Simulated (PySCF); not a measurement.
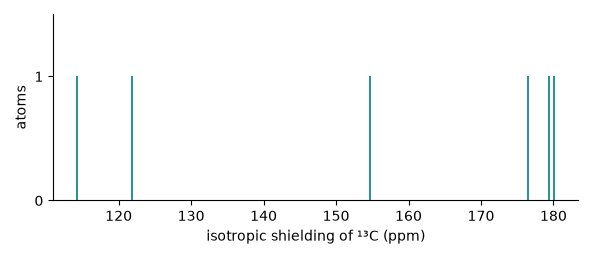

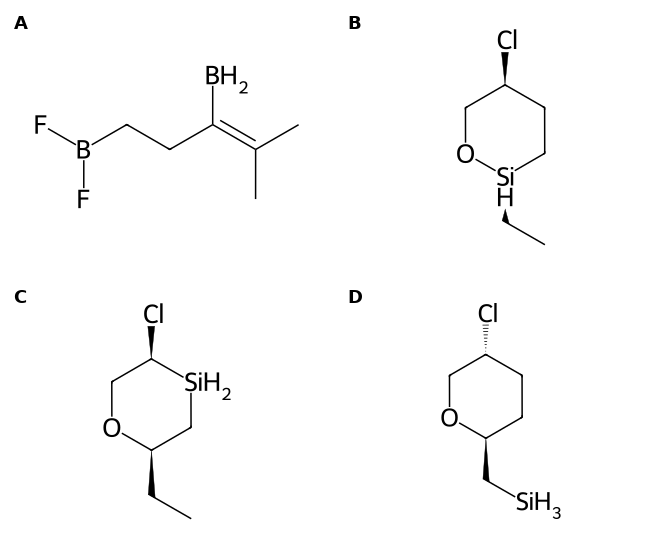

The sticks are computed shieldings of one of the molecules, for one fixed geometry (GFN2-xTB) with near-equal lines merged to their mean. Low shielding means a high chemical shift. Method: GIAO PBE0/pcSseg-1 NMR shielding, non-relativistic, gas phase (PySCF 2.14.0).

Which molecule gives this pattern?

Answer. B, `CC[Si@@H]1CC[C@H](Cl)CO1`. Its 6 C atoms give lines at 114.3, 121.9, 154.7, 176.5, 179.4, 180.1 ppm.

The geometry is semi-empirical. Around B, Si such bond lengths and angles can be off by a tenth of an ångström or more and by several degrees, and values that hang on the shape move with them.

Timing: 4 timed runs behind this (PBE0/pcSseg-1 NMR shielding; inputs of 22 atoms) needed 42 to 61 s of wall time each, on one thread of Arm Neoverse V2. The hosts were shared, so the times are rough.
